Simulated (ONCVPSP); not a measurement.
Pseudopotential generation for Rn

System: radon (Rn, Z = 86), core [Xe] 4f14 5d10, reference valence 6s2 6p6, valence charge 8.
Method: ONCV potential, PW91, scalar-relativistic, made with ONCVPSP 4.0.1.

## Input file
```
# ATOM AND REFERENCE CONFIGURATION
# atsym  z   nc   nv     iexc    psfile
  Rn 86.00   13    2  -109134      upf
#
#   n    l    f
    1    0    2.00
    2    0    2.00
    2    1    6.00
    3    0    2.00
    3    1    6.00
    3    2   10.00
    4    0    2.00
    4    1    6.00
    4    2   10.00
    4    3   14.00
    5    0    2.00
    5    1    6.00
    5    2   10.00
    6    0    2.00
    6    1    6.00
#
# PSEUDOPOTENTIAL AND OPTIMIZATION
# lmax
    1
#
#   l,   rc,      ep,       ncon, nbas, qcut
    0    1.40    0.00    5    8    5.40
    1    1.90    0.00    4    8    3.70
#
# LOCAL POTENTIAL
# lloc, lpopt,  rc(5),   dvloc0
    4    5    1.30    0.00
#
# VANDERBILT-KLEINMAN-BYLANDER PROJECTORs
# l, nproj, debl
    0    2    1.20
    1    2    2.40
#
# MODEL CORE CHARGE
# icmod, fcfact, rcfact
    3    4.25    1.20
#
# LOG DERIVATIVE ANALYSIS
# epsh1, epsh2, depsh
   -2.00    5.00    0.02
#
# OUTPUT GRID
# rlmax, drl
    6.00    0.01
#
# TEST CONFIGURATIONS
# ncnf
    4
# nvcnf
#   n    l    f
    2
    6    0    2.00
    6    1    5.00
#
    2
    6    0    2.00
    6    1    4.00
#
    2
    6    0    2.00
    6    1    3.00
#
    2
    6    0    1.00
    6    1    6.00
#
```

Hardware: 1 CPU thread, shared host.

Run as:
```bash
oncvpsp.x < Rn.dat > Rn.out
```

## The program's output (extracts)
```
ONCVPSP  (Optimized Norm-Conservinng Vanderbilt PSeudopotential)
scalar-relativistic version 4.0.1

#   n    l    f        energy (Ha)
    1    0    2.00    -3.6256965E+03
    2    0    2.00    -6.6022067E+02
    2    1    6.00    -5.5959143E+02
    3    0    2.00    -1.6191820E+02
    3    1    6.00    -1.3347835E+02
    3    2   10.00    -1.0629451E+02
    4    0    2.00    -3.8599947E+01
    4    1    6.00    -2.9292704E+01
    4    2   10.00    -1.9088150E+01
    4    3   14.00    -7.9661176E+00
    5    0    2.00    -7.4137247E+00
    5    1    6.00    -4.6978641E+00
    5    2   10.00    -1.7018554E+00
    6    0    2.00    -8.0682464E-01
    6    1    6.00    -2.8539041E-01

Reference configufation results
  iterations    23
  all-electron total energy (Ha)   -2.35586379D+04

Begin loop to  construct optimized pseudo wave functions
and semi-local pseudopoentials for all angular momenta

   Wellstate for l =  0  n =  7
     eigenvalue =   0.3932
     asymptotic potential =   0.8932
     half-point radius =  4.2168

Calculating optimized projector #   1

 for l=   0

    Fraction of norm inside rc  0.208882
    Optimizing pswf for qcut=   5.40 a_B^-1,  ecut=  14.57 Ha

optimize: ERROR ps0norm > uunorm, code will stop
```

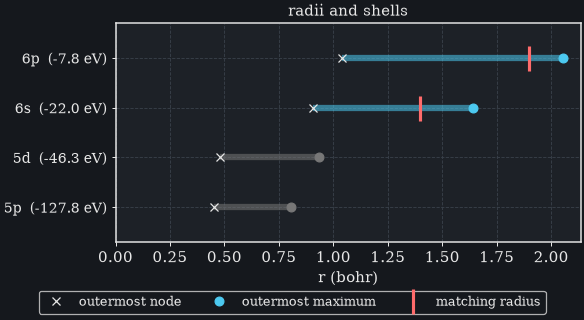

*Outer shells of the all-electron reference atom: each bar runs from the outermost node (or the nucleus) to the outermost maximum of u(r); the tick is the radius chosen for the pseudo-wave. Shells without a tick have no pseudo-wave of their own. Levels, nodes and maxima are from ld1.x, scalar-relativistic.*

- Radii against the shells: 6s: 1.40 bohr, between node and maximum; 6p: 1.90 bohr, between node and maximum.

## Outcome

- outcome: ended with an error

## Diagnosis

The generator stopped with the message “optimize: ERROR ps0norm > uunorm, code will stop”. In words: the continuity conditions at rc already need more norm inside rc than the all-electron wave has, so norm conservation cannot be met. It was at work on the s channel when it stopped.

Time and hardware: the ONCVPSP run behind this lasted 0.27 s of wall time on one thread (processor not recorded).
